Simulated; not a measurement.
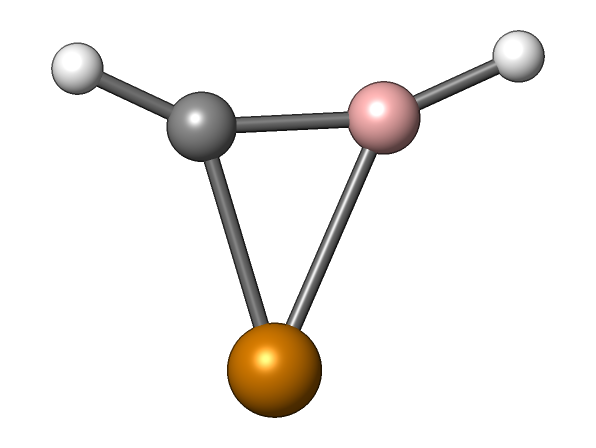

Colours: boron pink, carbon grey, tellurium orange, hydrogen white.

Charge +1, singlet. The computed structure is the end point of a PBE-D4/def2-SVP optimisation. No frequency run is at hand to confirm it as a minimum.

> Give the formula.

CH₂BTe⁺, 5 atoms: 1 carbon, 2 hydrogen, 1 boron and 1 tellurium.

> Count the bonded pairs by element.

1 C–B, 1 C–Te, 1 B–H, 1 C–H, 1 B–Te. Sticks follow a distance rule.

Time and hardware: the run behind this (5 atoms in its input) took 27 s (wall time) on 2 threads of Intel Xeon Platinum 8259CL. The host was shared, so the time is rough. The program was a development build.
